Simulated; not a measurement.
System: U⁶⁶⁺ (Z = 92, 26 electrons), configuration [Ar] 3d6 4s2 (3d3/2: 4, 3d5/2: 2). Level of theory: Dirac Kohn-Sham, PBEsol, spin-unpolarised, spherical densities, finite nucleus. Computed with the in-house radial solver.

```
Z 92
configuration [Ar] 3d6 4s2
relativity Dirac
functional pbe_sol,pbe_sol
spin unpolarised
j_filling energy
nucleus finite rms 5.8571 fm
c 137.035999084
```

Wanted: the number of electrons inside radius r (solid) and the radial density 4πr²ρ (dashed).

The count levels off at 26 electrons. Half of them lie within 0.0998 bohr, 90 % within 0.221 bohr and 99 % within 0.379 bohr. The radial density has minima at 0.0183 and 0.0825 bohr, where the count stands at 2.1 and 11.1; these part the shells that the density resolves.

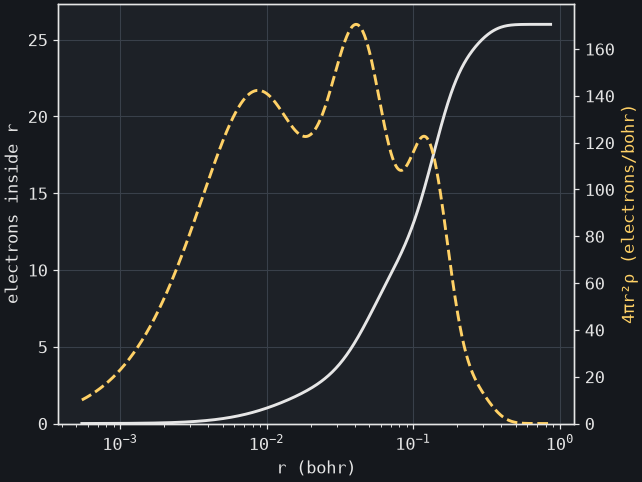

Run time: the run behind this took 0.06 s of wall time on one thread (processor not recorded).
